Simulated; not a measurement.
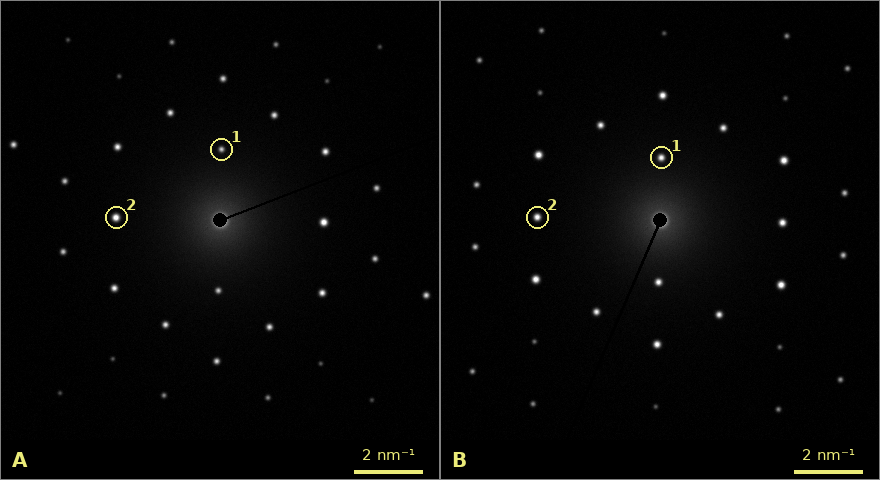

Kinematic electron diffraction patterns (200 kV, B = 0.5 Å², same scale) along [100] of the run's own cell, for the start and the end of one relaxation of RbCl2 with DFT PBE, scalar-relativistic, plane waves, PAW. k mesh 8×8×8. The start is a generated model structure, and the relaxation ends in the nearest stationary point of its symmetry, not necessarily the ground state. Spot 1 is 0 0 -1 and spot 2 is 0 2 -1 in both.

Start structure:

```
CELL_PARAMETERS angstrom
-3.83796 3.83796 3.19472
3.83796 -3.83796 3.19472
3.83796 3.83796 -3.19472
ATOMIC_POSITIONS crystal
Rb 0.25000 0.25000 0.00000
Rb 0.75000 0.75000 0.00000
Cl 0.66700 0.16700 0.83400
Cl 0.16700 0.33300 0.50000
Cl 0.33300 0.83300 0.16600
Cl 0.83300 0.66700 0.50000
```

### Which pattern belongs to the start structure, and which to the relaxed one?

B is the start: its cell gives d(1) = 5.428 Å, d(2) = 2.753 Å and an angle of 90.0°. A is the relaxed structure, with d(1) = 4.782 Å (-11.9 %), d(2) = 3.249 Å (+18.0 %) and 90.0°.

### Name reflections whose intensity changes strongly on relaxation.

0 1 -3 comes into sight; 0 0 1 goes from 58 to 20 % of the strongest spot; 0 0 2 goes from 76 to 29 % of the strongest spot; 0 2 -2 goes from 100 to 50 % of the strongest spot.

### What did the relaxation do to the structure and the energy?

The volume changed by +7.6 % to 33.75 Å³ an atom; with the mean shift removed, the atoms moved by up to 0.26 Å relative to the cell; the space group stayed I4/mcm (No. 140); the free energy fell by 260 meV an atom. Relaxed cell: a = 6.517 Å, b = 6.517 Å, c = 6.517 Å, α = 117.49°, β = 117.49°, γ = 94.40°.

The PBE cell relaxation behind this (6 atoms in its input) took 4.9 min (wall time) on one thread of Intel Xeon Platinum 8259CL (Skylake/Cascade Lake), with a peak memory of 0.65 GiB. Launch command: `dft run input.yaml --threads 1 --pin off --max-ram 2560MiB --backend cpu --events-out ev --progress --plain --runs-dir out`. The host was shared with other jobs. The program was a development build.
